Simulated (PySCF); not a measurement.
## Electronic structure of C6H10N2OSi (SMILES CC(=O)N([SiH2]C#N)C1CC1) in real space

Input file:

```
{"job": {"kind": "nmr", "xc": "PBE0", "basis": "pcSseg-1"}, "charge": 0, "multiplicity": 1}
C     -1.249700    -2.044659     0.441886
C     -1.361170    -0.600496     0.065666
O     -2.428101     0.000427    -0.030563
N     -0.266171     0.126946    -0.204559
Si    -0.866136     1.730995    -0.671988
C     -1.549453     2.543160     0.861160
N     -1.933740     3.058812     1.808179
C      1.061062    -0.380522    -0.151102
C      2.165576     0.482604     0.373449
C      1.692080    -0.687821     1.178770
H     -2.244967    -2.474546     0.513861
H     -0.743664    -2.138538     1.400794
H     -0.667730    -2.582424    -0.304170
H      0.378492     2.447098    -0.983539
H     -1.766374     1.712985    -1.809545
H      1.302060    -1.043625    -0.979246
H      3.127042     0.428947    -0.113281
H      1.905924     1.465737     0.732396
H      2.322318    -1.560108     1.259214
H      1.117505    -0.474294     2.067159
```

Run with:

```sh
OMP_NUM_THREADS=1 python probes_run.py task.json out
```

Geometry: GFN2-xTB.

The calculation used PySCF 2.14.0, PBE0/pcSseg-1, SCF density, gas phase, non-relativistic.

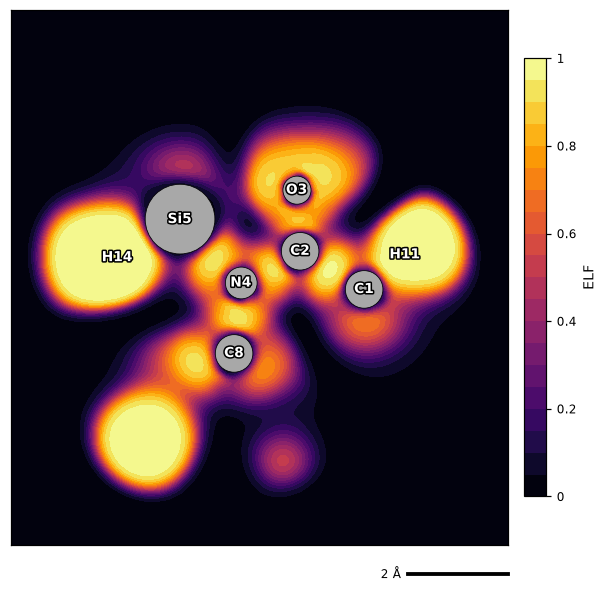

Figure 1. ELF on the plane of atoms C2, N4 and Si5. Grey discs cover the atomic cores.

> Read the bonding off the picture.

- The section cuts through C, O, N, Si and H sites.
- C–O (1.23 Å): the ELF peaks at about 0.85 between the atoms: a short, multiple covalent bond.
- C–C (1.50 Å): the ELF peaks at about 0.95 between the atoms: localised, covalent bonding.
- Si–N (1.78 Å): the ELF peaks at about 0.90 between the atoms (a polar covalent bond).
- C–H (1.09 Å): the ELF climbs to about 1 towards the hydrogen, as it does in any bond to H: a covalent bond by its length.
- Si–H (1.47 Å): the ELF climbs to about 1 towards the hydrogen.
- The ELF also peaks beside O3, away from the bonds: lone-pair regions.

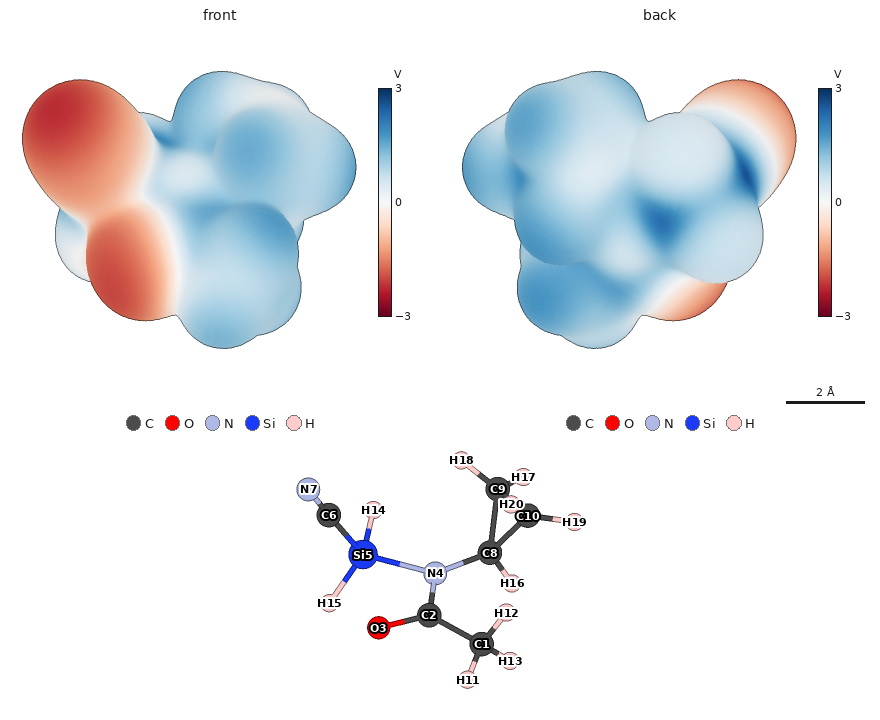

Figure 2. The electrostatic potential painted on the density surface at 0.004 e/bohr³, seen from the front and from behind; the colour scale runs from red (negative) to blue (positive). The bare structure is drawn below in the same view.

> Which sites attract a positive test charge, and which a negative one?

A positive charge is drawn to the negative regions and a negative charge to the positive ones. The most negative region (about −2.2 V) lies over N7, the most positive (about +2.2 V) over Si5. N7 is a likely acceptor of a hydrogen bond.

> How polar is the molecule by this calculation?

Its dipole moment is 6.46 D.

The PBE0/pcSseg-1 NMR shielding run behind this (20 atoms in its input) took 1.9 min of wall time on one thread of Arm Neoverse N1, with a peak memory of 1.1 GiB. The host was shared with other jobs, which can slow a run.
